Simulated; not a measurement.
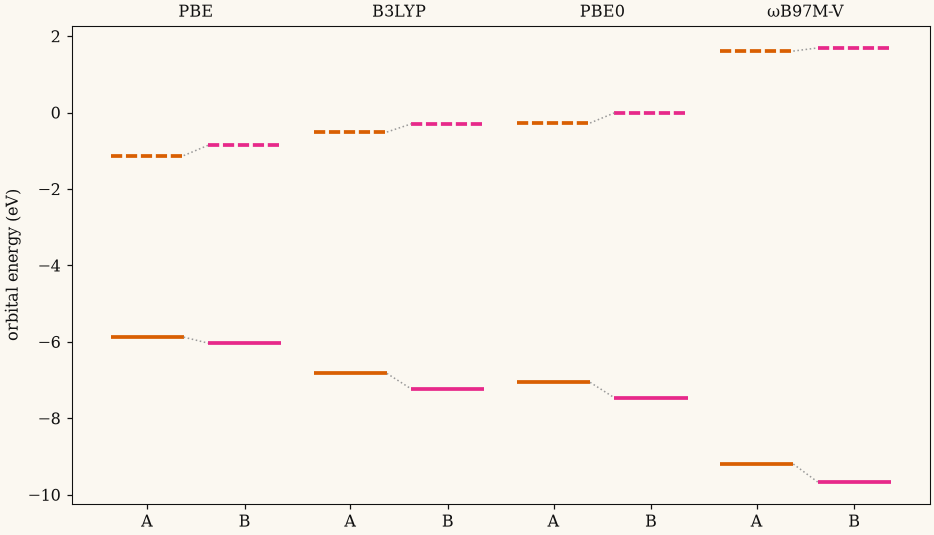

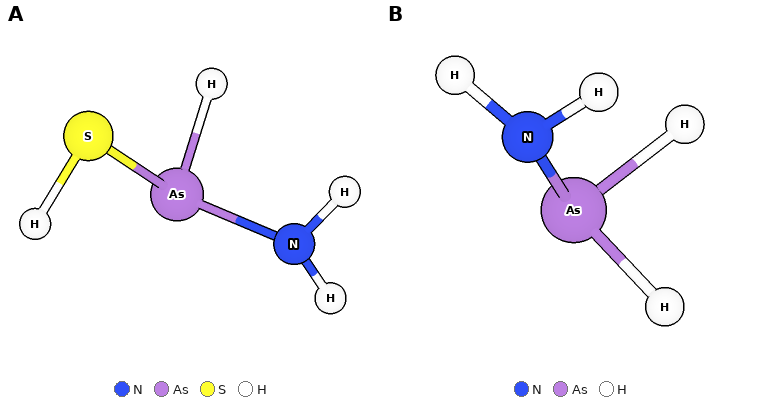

One change: A, AsNH₄S (SMILES N[AsH]S), becomes B, AsNH₄ (SMILES N[AsH2]). SH on As is replaced by H. HOMO (solid) and LUMO (dashed) computed in def2-TZVPP at PBE0-D4/def2-TZVP geometries, both minima by their frequencies, gas phase. Empty levels above zero depend strongly on the basis.

> What does the change do to HOMO and LUMO?

PBE: the HOMO falls by 0.16 eV, the LUMO rises by 0.27 eV, and the separation goes from 4.75 to 5.18 eV. B3LYP: the HOMO falls by 0.41 eV, the LUMO rises by 0.21 eV, and the separation goes from 6.32 to 6.94 eV. PBE0: the HOMO falls by 0.40 eV, the LUMO rises by 0.27 eV, and the separation goes from 6.79 to 7.46 eV. ωB97M-V: the HOMO falls by 0.47 eV, the LUMO rises by 0.08 eV, and the separation goes from 10.81 to 11.36 eV.

> Do the functionals agree on the effect?

They agree on the direction for both levels; the HOMO shift lies between −0.47 and −0.16 eV and the LUMO shift between 0.08 and 0.27 eV, while the separations themselves differ by up to 6.2 eV between functionals.
